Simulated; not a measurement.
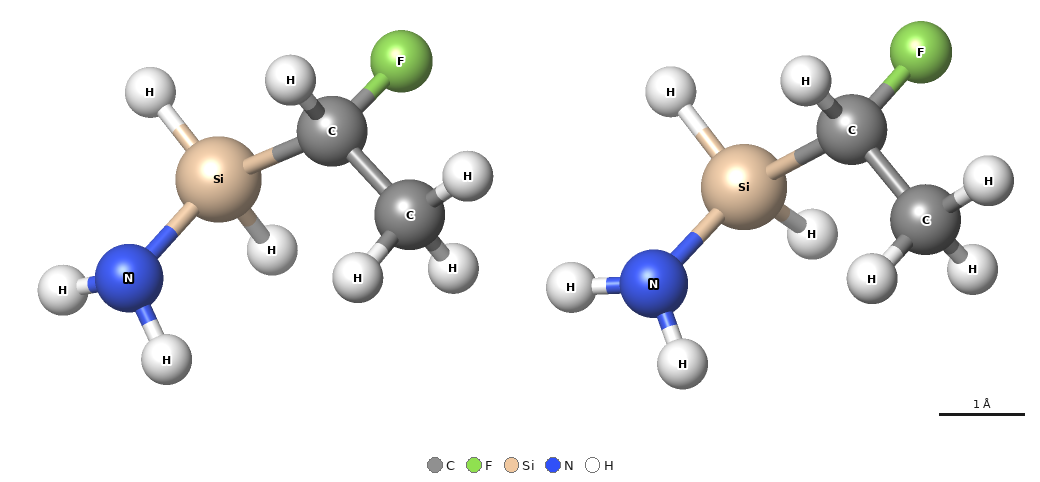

Two geometries of C2H8FNSi (coarse preliminary run), drawn at one scale. One is the start of a relaxation, the other its converged end. The picture is a ball-and-stick view, seen at a tilt.

Method: RKS PBE-D4/def2-SVP. (force threshold 0.03 eV/Å; at most 200 steps)

> Which of the two is the end point?

The right one is the relaxed one. The start comes from a force field. After 7 accepted moves (9 points after the start) the energy has fallen by 0.656 eV. Largest force component: 3 eV/Å at the start, 0.011 eV/Å at the end. The line search rejected the trial steps at points 3, 5 of the run, counted from 0. An H atom moves most after the best rigid fit: 0.34 Å. By element the largest moves are H 0.34 Å, Si 0.14 Å, F 0.11 Å, N 0.09 Å, C 0.08 Å. Among the contacts that change: H–Si 1.403 → 1.503 Å, C–H 1.045 → 1.110 Å, C–F 1.355 → 1.412 Å, C–Si 1.874 → 1.917 Å. Among the angles between lasting bonds that change: N–Si–H 100.4° → 115.6°, Si–N–H 108.7° → 117.6°, C–C–Si 120.6° → 114.5°.

Timing: the run behind this (13 atoms in its input) took 15 s of wall time on 4 threads of Arm Neoverse V1. The command was `dft run in.yaml --threads 4 --pin off --events-out ev --progress --plain --max-ram 10444MiB`. The host was shared with other jobs. The program was a development build.
